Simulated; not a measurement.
## Electronic structure of C₂H₁₀HfN₂ (SMILES [CH3][Hf]([CH3])([NH2])[NH2]) in real space

```yaml
atoms:
  - { symbol: C, position_ang: [-2.0255, -0.0873, 0.5194] }
  - { symbol: Hf, position_ang: [0.1233, 0.2264, -0.0059] }
  - { symbol: C, position_ang: [0.9242, -1.7343, -0.7166] }
  - { symbol: N, position_ang: [1.1200, 0.7351, 1.6922] }
  - { symbol: N, position_ang: [0.3349, 1.6692, -1.4239] }
  - { symbol: H, position_ang: [-2.5524, 0.8514, 0.7300] }
  - { symbol: H, position_ang: [-2.5573, -0.5785, -0.3064] }
  - { symbol: H, position_ang: [-2.1479, -0.7237, 1.4044] }
  - { symbol: H, position_ang: [0.9823, -2.4754, 0.0902] }
  - { symbol: H, position_ang: [1.9315, -1.6522, -1.1429] }
  - { symbol: H, position_ang: [0.2764, -2.1572, -1.4961] }
  - { symbol: H, position_ang: [1.1445, 0.1568, 2.5223] }
  - { symbol: H, position_ang: [1.6606, 1.5694, 1.8690] }
  - { symbol: H, position_ang: [-0.2912, 2.4496, -1.5726] }
  - { symbol: H, position_ang: [1.0549, 1.7000, -2.1337] }
```

Geometry: PBE0-D4/def2-TZVP; core potentials replace the inner electrons of Hf.

Method: RKS PBE0-D4/def2-TZVPP.

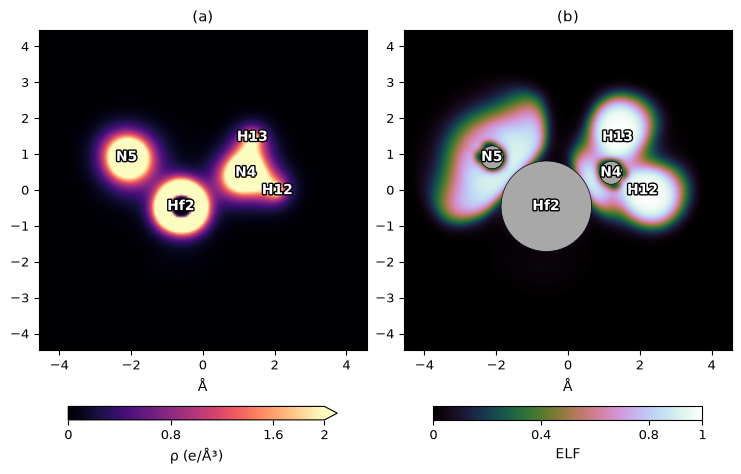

Figure 1. (a) electron density; (b) ELF on the plane of atoms N4, Hf2 and N5. Grey discs cover the atomic cores in the ELF map.

Q: What does the map show?

A:
- Atoms in the plane: Hf, N and H.
- Hf–N (2.03 Å): the density is about 0.8 e/Å³ at the midpoint; the ELF peaks at about 0.90 in the valence shell of N, 0.6 Å from its nucleus, and is about 0.30 at the midpoint.
- N–H (1.01 Å): ρ at the midpoint is about 2.9 e/Å³; the ELF climbs to about 1 towards the hydrogen, as it does in any bond to H (an ordinary covalent bond to hydrogen).

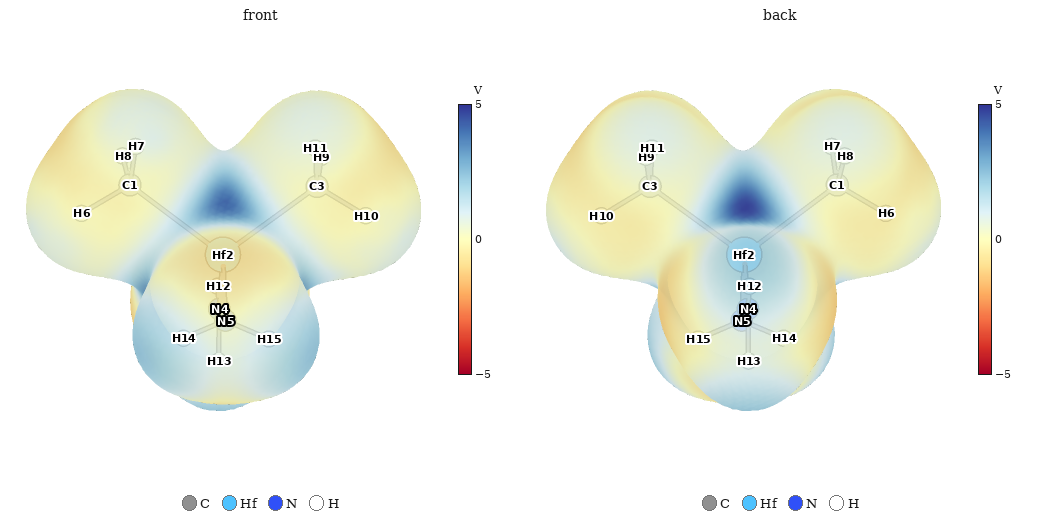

Figure 2. The molecular electrostatic potential painted on the density surface at 0.004 e/bohr³, seen from the front and from behind; the colour scale runs from red (negative) to blue (positive).

Q: Describe the electrostatic potential map.

A: The most negative region (about −1.1 V, or −25 kcal/mol for a unit charge) lies over N4, the most positive (about +4.0 V, or +92 kcal/mol for a unit charge) over Hf2. N4 is a likely acceptor of a hydrogen bond.

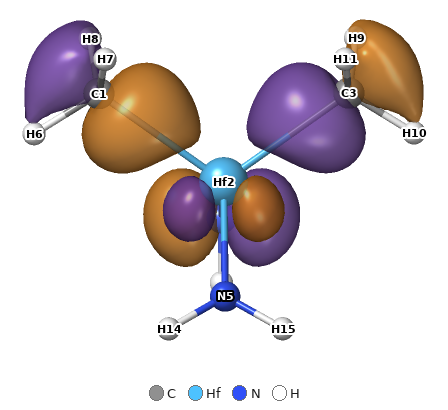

Figure 3. The HOMO at ±0.15 Å⁻³ᐟ² (orange and purple are the two phases), seen across its widest extent.

Q: Describe this orbital and give its energy.

A: It lies mainly on Hf2 (about 20 %), C1 (about 20 %), C3 (about 20 %) and N4 (about 20 %). Its energy is −6.94 eV.

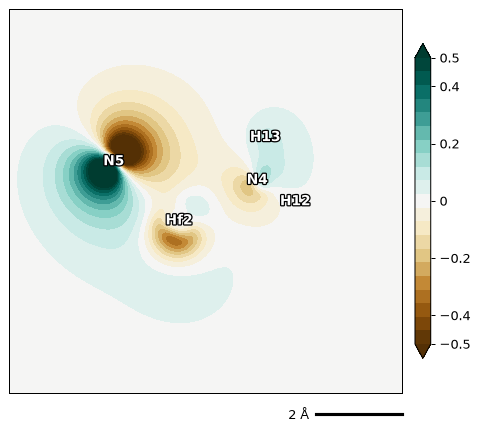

Figure 4. The HOMO−1 on the plane of atoms N4, Hf2 and N5 (values in Å⁻³ᐟ²; the overall sign is arbitrary).

Q: Describe this orbital and give its energy.

A: By Hirshfeld shares it lies mainly on N5 (about 45 %), Hf2 (about 20 %), C1 (about 10 %) and C3 (about 10 %). Its energy is −7.28 eV.

Cost: the PBE0-D4/def2-TZVPP single point behind this (15 atoms in its input) took 2.8 s of wall time on 4 threads of Intel Xeon 6975P-C. Launch command: `dft run in.yaml --threads 4 --pin off --events-out ev --progress --plain --max-ram 11315MiB`. The host was shared with other jobs. The program was a development build.
